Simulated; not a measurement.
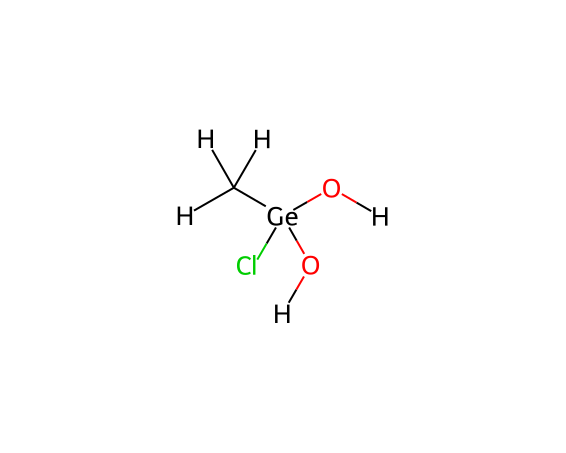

2D structure.

**Write the SMILES.**

[CH3][Ge]([OH])([OH])[Cl]

**What is the molecular formula?**

CH5ClGeO2.

More results for the same structure follow; atom numbers are the same in all pictures, views and colours differ. Computed geometry: PBE0-D4/def2-TZVP optimisation.

**Electronic properties**

Level of theory: RKS PBE-D4/def2-TZVPP.

Computed properties:

- dipole moment: 0.86 D
- HOMO energy (Kohn–Sham orbital): −7.25 eV
- LUMO energy (Kohn–Sham orbital): −0.90 eV
- HOMO–LUMO gap: 6.34 eV
- dispersion correction: −22.2 kJ/mol

**Thermal motion**

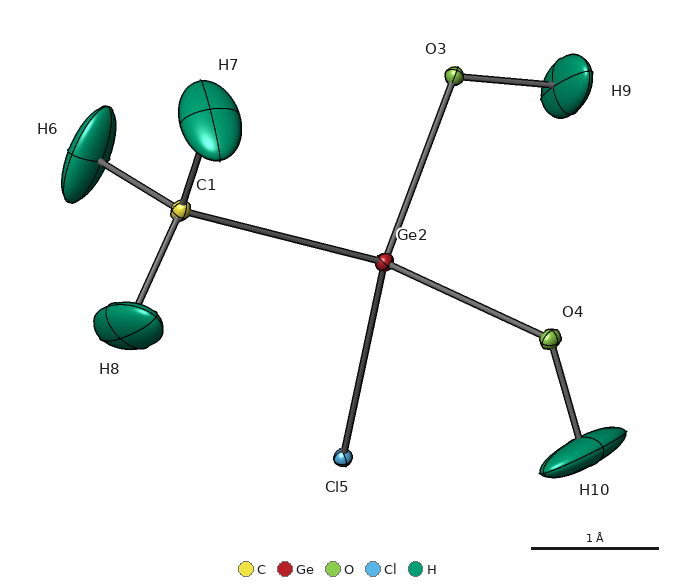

Displacement ellipsoids at the 50 % level, from the internal vibrations of the free molecule (harmonic, no overall translation or rotation; no half-axis is drawn under 0.075 Å). Vibrations computed with RKS PBE0-D4/def2-TZVP. Temperature: 0 K (zero-point motion alone).

Give the displacement parameters, one line for each set of equivalent atoms.

```
atom  U_eq (Å²)   rms amplitudes (Å)
  C1     0.0030  0.044, 0.051, 0.066
 Ge2    0.00038  0.019, 0.020, 0.020
  O3     0.0025  0.038, 0.049, 0.061
  O4     0.0029  0.038, 0.056, 0.063
 Cl5    0.00089  0.027, 0.031, 0.031
  H6     0.0344  0.086, 0.152, 0.270
  H7     0.0342  0.092, 0.155, 0.265
  H8     0.0335  0.086, 0.152, 0.264
  H9     0.0367  0.077, 0.149, 0.286
 H10     0.0401  0.079, 0.154, 0.301
```

**Charges**

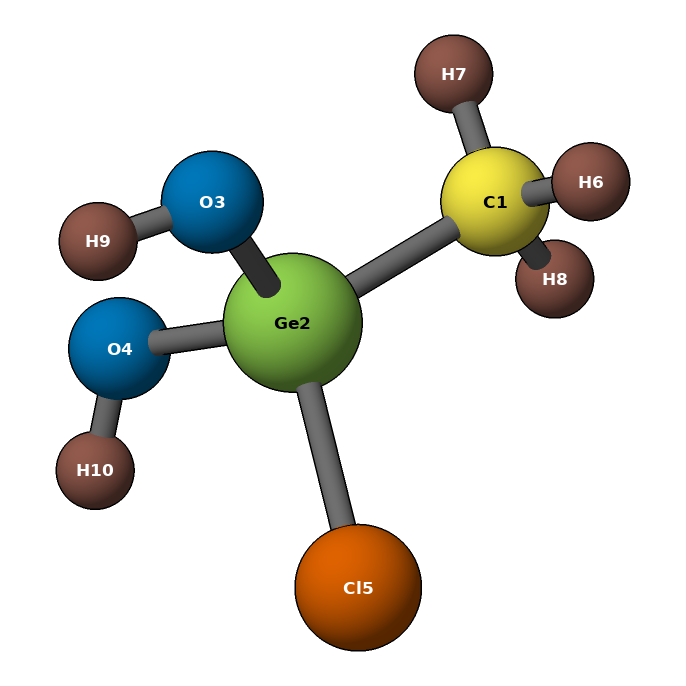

The questions are on Mulliken charges. Level of theory: RKS PBE0-D4/def2-TZVP.

**Which atom carries the highest charge (most positive or least negative)?**

Ge2 (0.77 e).

**And the lowest?**

O3, O4 (−0.55 e).

Give the Mulliken charges atom by atom.

```tsv
atom	value (e)
C1	−0.45
Ge2	0.77
O3	−0.55
O4	−0.55
Cl5	−0.34
H6	0.16
H7	0.16
H8	0.16
H9	0.32
H10	0.33
```

Mulliken values depend strongly on the basis set and can even reverse the polarity of a bond.

Wall times with 10 atoms in the input: PBE-D4/def2-TZVPP single point, 2.9 s; PBE0-D4/def2-TZVP relaxation, 51 s; PBE0-D4/def2-TZVP vibrational analysis, 3.1 min. They ran on 4 threads (processor not recorded). This isn't a like-for-like benchmark. The program was a development build.
